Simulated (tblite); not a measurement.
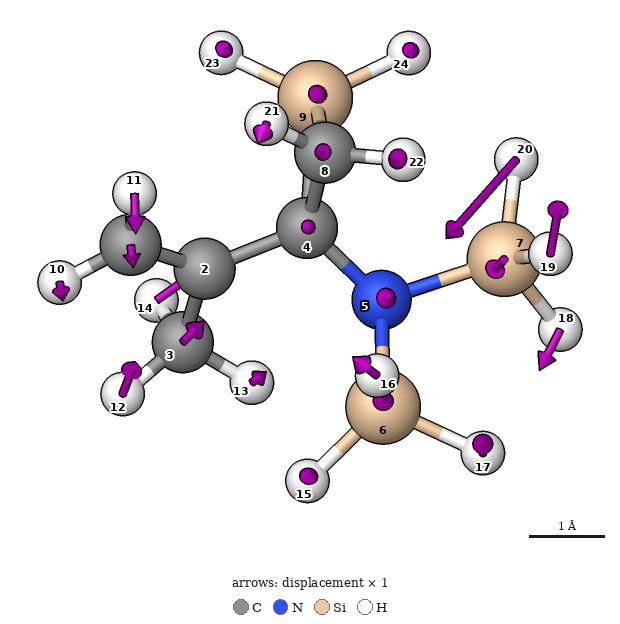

A relaxation of C5H15NSi3. The starting structure is drawn; purple arrows show the displacements, at their true length. The two geometries are superimposed by the best rigid fit.

The picture is a ball-and-stick view, seen face on.

Level of theory: GFN2-xTB geometry optimisation, gas phase (tblite 0.8.0). 

Which element moves most?

Hydrogen: up to 1.85 Å, against 0.60 Å for silicon.

What happened in the run?

An H atom moves most after the best rigid fit: 1.85 Å. Largest moves by element: H 1.85 Å, Si 0.60 Å, C 0.51 Å, N 0.45 Å. Some distances before and after: Si–Si 3.333 → 3.437 Å, N–Si 1.799 → 1.742 Å, C–H 1.131 → 1.082 Å, C–Si 1.862 → 1.908 Å. Bond angles that change, for instance: Si–N–Si 107.1° → 125.5°, Si–C–H 111.4° → 122.4°, C–Si–H 111.5° → 119.2°. Among other motions, torsion angles change about C–C by about 20°. The energy falls by 20.2 kcal/mol in 140 geometry steps. Cost: 3.2 s on 1 thread of Arm Neoverse N1, with other jobs on the host.
